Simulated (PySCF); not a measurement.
# What a change does: excited-state calculation on C3H9GaO

System: C3H9GaO, SMILES CCC[O][GaH2].
Method of run 1: TDDFT HF/def2-SVPD, vertical, gas phase, core orbitals frozen in the response (PySCF 2.14.0).

The geometry comes from this level: PBE0-D3(BJ)/def2-SVP. Text and figures count atoms from 1; the logs count them from 0 in places.

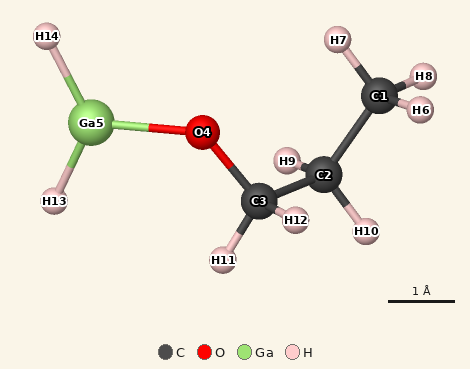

Fig. 1: The structure as given in the input (ball-and-stick view, seen at a tilt; atoms are numbered from 1 in the order of the input). Sticks mark near contacts.

## Input, run 1
```
{"job": {"kind": "uv", "xc": "HF", "basis": "def2-SVPD", "ip": true}, "charge": 0, "multiplicity": 1}
C     -1.727828     0.852276    -0.222682
C     -1.023300    -0.439075     0.157778
C      0.178333    -0.753924    -0.720412
O      1.124410     0.278082    -0.695345
Ga     2.658729     0.255748     0.216692
H     -2.137012     0.794844    -1.244391
H     -1.025626     1.698211    -0.196115
H     -2.562056     1.074243     0.459855
H     -0.682534    -0.387315     1.208058
H     -1.723901    -1.290574     0.103628
H      0.615936    -1.722294    -0.402423
H     -0.159911    -0.886790    -1.766169
H      2.986382    -1.074990     0.976377
H      3.466555     1.582609     0.110888
```

The first line tells a small driver script what to run in PySCF; the rest is the geometry in Å.

Command:
```bash
OMP_NUM_THREADS=1 python <driver script> task.json out
```

Hardware: 1 CPU thread, shared host.

## Output (run 1)
```
final grid: 106472 points
cycle   1  E = -2116.4739233903  dE = -5.527e-02  |g| = 6.451e-01  |ddm| = 4.383e+00
cycle   2  E = -2116.5446555689  dE = -7.073e-02  |g| = 4.361e-01  |ddm| = 1.315e+00
cycle   3  E = -2116.5792695217  dE = -3.461e-02  |g| = 7.121e-02  |ddm| = 5.584e-01
cycle   4  E = -2116.5808942070  dE = -1.625e-03  |g| = 1.349e-02  |ddm| = 1.454e-01
cycle   5  E = -2116.5809525439  dE = -5.834e-05  |g| = 3.332e-03  |ddm| = 2.877e-02
cycle   6  E = -2116.5809565337  dE = -3.990e-06  |g| = 6.696e-04  |ddm| = 9.251e-03
cycle   7  E = -2116.5809567588  dE = -2.251e-07  |g| = 1.890e-04  |ddm| = 2.498e-03
cycle   8  E = -2116.5809567745  dE = -1.562e-08  |g| = 7.479e-05  |ddm| = 6.035e-04
cycle   9  E = -2116.5809567761  dE = -1.641e-09  |g| = 1.791e-05  |ddm| = 1.618e-04
cycle  10  E = -2116.5809567762  dE = -1.510e-10  |g| = 5.309e-06  |ddm| = 5.921e-05
converged SCF energy = -2116.5809567762

Static polarisability (au): isotropic 65.116, principal 57.279 64.765 73.303

Singlet excitations
state   eV       nm        f      main configurations
  1   6.7708    183.1   0.00112   H-1->L 0.58, H-2->L 0.29
  2   7.6288    162.5   0.01753   H-2->L 0.56, H-1->L 0.21
  3   7.7514    160.0   0.06143   H->L 0.75
  4   8.7038    142.4   0.00699   H->L+2 0.43, H->L+1 0.11, H->L+3 0.08
  5   8.8676    139.8   0.04805   H-1->L+2 0.56
  6   9.1293    135.8   0.12302   H-1->L+1 0.48, H-2->L+1 0.16, H-2->L+2 0.14
  7   9.3681    132.3   0.22105   H-2->L+2 0.35, H-1->L+3 0.14, H-2->L+1 0.14
  8   9.6120    129.0   0.03700   H->L+1 0.38, H->L+3 0.10, H->L+5 0.09
  9   9.8008    126.5   0.19588   H-1->L+3 0.26, H-2->L+1 0.15, H-6->L 0.10
 10   9.8954    125.3   0.21109   H-6->L 0.20, H-4->L 0.11, H-2->L+3 0.10

Triplet excitations (Tamm-Dancoff, eV): 5.9980 6.8296 7.1210 7.3849
Vertical ionisation energy (delta-SCF) = 8.7244 eV
```

Run 2 used a changed input.

## The two runs side by side

| quantity | run 1 | run 2 |
| --- | --- | --- |
| outcome | converged | converged |
| total energy (hartree) | −2116.580957 | −2118.894115 |
| HOMO (eV) | −11.41 | −6.44 |
| LUMO (eV) | 1.39 | −2.04 |
| dipole moment (D) | 1.33 | 0.97 |
| lowest excitation (eV) | 6.77 | 4.54 |
| SCF iterations | 10 | 14 |
| strongest computed line (eV) | 9.37 | 4.88 |
| basis functions | 193 | 193 |
| wall time (shared host) | 63 s | 5.4 min |

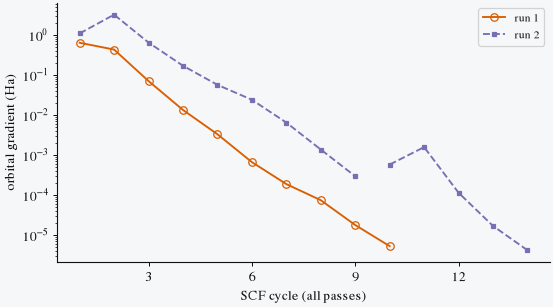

Fig. 2: Convergence of the two runs: orbital gradient against the SCF cycle. A break in a curve parts two SCF passes (coarse and final grid). Run 1 takes 10 cycles in all, and run 2 takes 14.

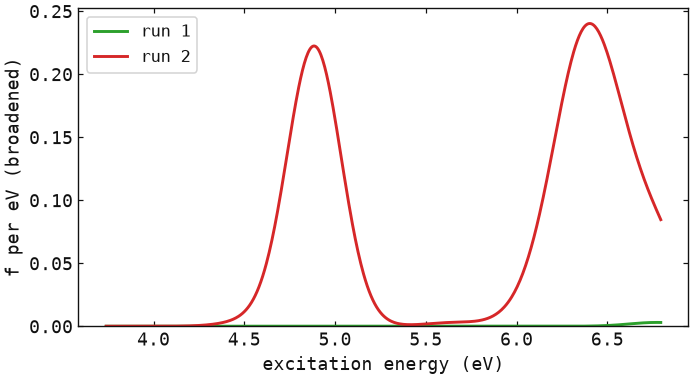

Fig. 3: Absorption of the two runs from their computed states, each broadened by a Gaussian of 0.35 eV full width; the range ends where the shorter list of states ends.

Which change of the input explains these differences?

The change (lines with − go, lines with + come):
```diff
-"xc": "HF"
+"xc": "PBE"
```

The total energies belong to different methods, so their difference says nothing on which is more stable or more accurate. The HOMO goes from −11.41 to −6.44 eV. The LUMO goes from 1.39 to −2.04 eV. The dipole moment goes from 1.33 to 0.97 D. The lowest excitation goes from 6.77 to 4.54 eV. The strongest computed line goes from 9.37 to 4.88 eV (the strongest in each run, whichever transition that is). The method changes from HF to PBE. Exact exchange removes part of the self-interaction error of semilocal functionals, which pushes filled and empty levels apart. The SCF takes 14 iterations against 10.

## Output (run 2)
```
coarse grid: 50384 points
cycle   1  E = -2118.6768681499  dE = -2.345e-01  |g| = 1.103e+00  |ddm| = 4.980e+00
cycle   2  E = -2116.0733485659  dE =  2.604e+00  |g| = 3.254e+00  |ddm| = 8.547e+00
cycle   3  E = -2118.8039731033  dE = -2.731e+00  |g| = 6.520e-01  |ddm| = 7.504e+00
cycle   4  E = -2118.8889656547  dE = -8.499e-02  |g| = 1.717e-01  |ddm| = 8.650e-01
cycle   5  E = -2118.8931330116  dE = -4.167e-03  |g| = 5.723e-02  |ddm| = 3.180e-01
cycle   6  E = -2118.8940480146  dE = -9.150e-04  |g| = 2.427e-02  |ddm| = 1.062e-01
cycle   7  E = -2118.8941701181  dE = -1.221e-04  |g| = 6.522e-03  |ddm| = 3.265e-02
cycle   8  E = -2118.8941802823  dE = -1.016e-05  |g| = 1.383e-03  |ddm| = 9.822e-03
cycle   9  E = -2118.8941807270  dE = -4.447e-07  |g| = 2.972e-04  |ddm| = 2.479e-03
final grid: 106472 points
cycle  10  E = -2118.8941151263  dE = -1.262e-07  |g| = 5.813e-04  |ddm| = 1.082e-02
cycle  11  E = -2118.8941146813  dE =  4.450e-07  |g| = 1.587e-03  |ddm| = 2.548e-03
cycle  12  E = -2118.8941151964  dE = -5.150e-07  |g| = 1.149e-04  |ddm| = 1.891e-03
cycle  13  E = -2118.8941152001  dE = -3.704e-09  |g| = 1.698e-05  |ddm| = 2.079e-04
cycle  14  E = -2118.8941152001  dE = -6.321e-11  |g| = 4.199e-06  |ddm| = 2.463e-05
converged SCF energy = -2118.8941152001

Static polarisability (au): isotropic 76.311, principal 63.608 73.770 91.553

Singlet excitations
state   eV       nm        f      main configurations
  1   4.5390    273.2   0.00144   H-1->L 0.92, H->L 0.08
  2   4.8844    253.8   0.08273   H->L 0.87
  3   5.6425    219.7   0.00102   H-2->L 0.98
  4   5.9522    208.3   0.00091   H-3->L 0.98
  5   6.1776    200.7   0.01389   H->L+1 0.93
  6   6.3505    195.2   0.04968   H-1->L+1 0.72, H-4->L 0.12, H-1->L+2 0.09
  7   6.3694    194.7   0.00911   H->L+2 0.99
  8   6.4653    191.8   0.01017   H-1->L+2 0.56, H-4->L 0.43
  9   6.5511    189.3   0.03206   H-4->L 0.41, H-1->L+2 0.32, H-1->L+1 0.15
 10   6.7940    182.5   0.02144   H-5->L 0.89

Triplet excitations (Tamm-Dancoff, eV): 4.1170 4.3509 5.2502 5.8543
Vertical ionisation energy (delta-SCF) = 9.5833 eV
Vertical electron affinity (delta-SCF) = -0.3061 eV
```

For both runs: Spin–orbit coupling is left out, which matters for the heavy atoms.

Hardware used for the timed runs behind this: one thread of Intel Xeon Platinum 8259CL. The machines were shared with other jobs.
